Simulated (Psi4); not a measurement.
# GeO (SMILES [O]=[Ge]): an attempt with Psi4

Aim: a single-point energy of GeO.

The results are computed with Psi4 1.11.

### Step 1. The molecule

The species is GeO (2 atoms), typed as a singlet with charge 0. As SMILES, `[O]=[Ge]`. The shape comes from GFN2-xTB, which is rough for such elements, and wasn't checked as a minimum.

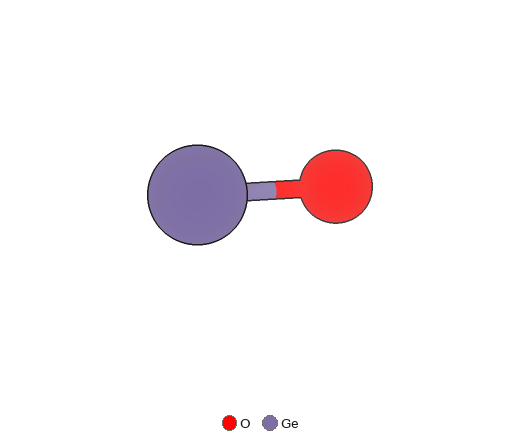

Viewed from a chosen angle; oxygen red, germanium purple.

### Step 2. The input as written

File job.dat:

```
memory 1600 MB

molecule system {
  O
  Ge 1 1.57649
  symmetry c1
  no_reorient
  no_com
}

set basis pcSseg-2
set reference rhf
set scf_type cd
set freeze_core true
set mp2_type df
set maxiter 4
set fail_on_maxiter false

energy_value = energy("mp2")
```

On the command line:

```
$ psi4 -n 1 job.dat job.out
```

job.out:

```text
Psi4 1.11 release

   => Loading Basis Set <=

    Name: PCSSEG-2
    Role: ORBITAL
    Keyword: BASIS

         ---------------------------------------------------------
                                   SCF
                              RHF Reference
                        1 Threads,   1525 MiB Core
         ---------------------------------------------------------

  ==> Geometry <==

    Molecular point group: c1
    Full point group: C_inf_v

    Geometry (in Angstrom), charge = 0, multiplicity = 1:

       Center              X                  Y                   Z               Mass
    ------------   -----------------  -----------------  -----------------  -----------------
         O            0.000000000000     0.000000000000    -1.296052735868    15.994914619570
         GE           0.000000000000     0.000000000000     0.280437264132    73.921177761000

  Running in c1 symmetry.

  Rotational constants: A = ************  B =      0.51582  C =      0.51582 [cm^-1]
  Rotational constants: A = ************  B =  15463.98357  C =  15463.98357 [MHz]
  Nuclear repulsion =   85.931002373323039

  Charge       = 0
  Multiplicity = 1
  Electrons    = 40
  Nalpha       = 20
  Nbeta        = 20

  ==> Algorithm <==

[... 52 lines left out ...]
                        Total Energy        Delta E     RMS |[F,P]|
[... 2 lines left out ...]
   @RHF iter   1: -2149.12319503516028   -3.48324e+00   3.17530e-02 DIIS/ADIIS
[... 1 line left out ...]
   @RHF iter   3: -2150.26758486042581   -8.66140e-01   1.37298e-03 DIIS/ADIIS
[... 2 lines left out ...]
PsiException: Could not converge SCF iterations in 4 iterations.
[... 1 line left out ...]
  Energy and/or wave function did not converge, but proceeding anyway.
[... 25 lines left out ...]
    Final Occupation by Irrep:
[... 9 lines left out ...]
    Nuclear Repulsion Energy =             85.9310023733230395
[... 1 line left out ...]
    Two-Electron Energy =                 935.0668533709074381
[... 15 lines left out ...]
 Dipole X            :         -0.0000000            0.0000000           -0.0000000
[... 1 line left out ...]
 Dipole Z            :          4.1908440           -2.6350897            1.5557543
[... 23 lines left out ...]
   => Auxiliary Basis Set <=

  Basis Set: (PCSSEG-2 AUX)
    Blend: DEF2-TZVPP-RI
    Number of shells: 59
    Number of basis functions: 235
    Number of Cartesian functions: 311
    Spherical Harmonics?: true
    Max angular momentum: 5

	 --------------------------------------------------------
	                 NBF =    99, NAUX =   235
	 --------------------------------------------------------
	   CLASS    FOCC     OCC    AOCC    AVIR     VIR    FVIR
	   PAIRS      10      20      10      79      79       0
	 --------------------------------------------------------

	-----------------------------------------------------------
	 ==================> DF-MP2 Energies <====================
	-----------------------------------------------------------
	 Reference Energy          =   -2150.2700035988127638 [Eh]
	 Singles Energy            =      -0.0000000000000000 [Eh]
	 Same-Spin Energy          =      -0.1598174006709736 [Eh]
	 Opposite-Spin Energy      =      -0.3758541080990970 [Eh]
	 Correlation Energy        =      -0.5356715087700705 [Eh]
	 Total Energy              =   -2150.8056751075828288 [Eh]
	-----------------------------------------------------------
	 ================> DF-SCS-MP2 Energies <==================
	-----------------------------------------------------------
	 SCS Same-Spin Scale       =       0.3333333333333333 [-]
	 SCS Opposite-Spin Scale   =       1.2000000000000000 [-]
	 SCS Same-Spin Energy      =      -0.0532724668903245 [Eh]
	 SCS Opposite-Spin Energy  =      -0.4510249297189163 [Eh]
	 SCS Correlation Energy    =      -0.5042973966092409 [Eh]
	 SCS Total Energy          =   -2150.7743009954219815 [Eh]
	-----------------------------------------------------------

	total time  =          0 seconds =       0.00 minutes

    Psi4 run time: 0:00:05.13
```

Wall time 6.9 s (1 thread of Intel Xeon Platinum 8259CL at 2.50GHz (Skylake/Cascade Lake), shared host); peak memory 0.3 GiB.

### Step 3. Diagnosis

No converged result was reached.

The log says `Energy and/or wave function did not converge, but proceeding anyway.`. What is wrong: the iteration cap is too low for convergence. The sound input differs in these keys, not all of which need be the cause: SCF iteration cap at its default in place of 4; fail on maxiter at its default in place of no.
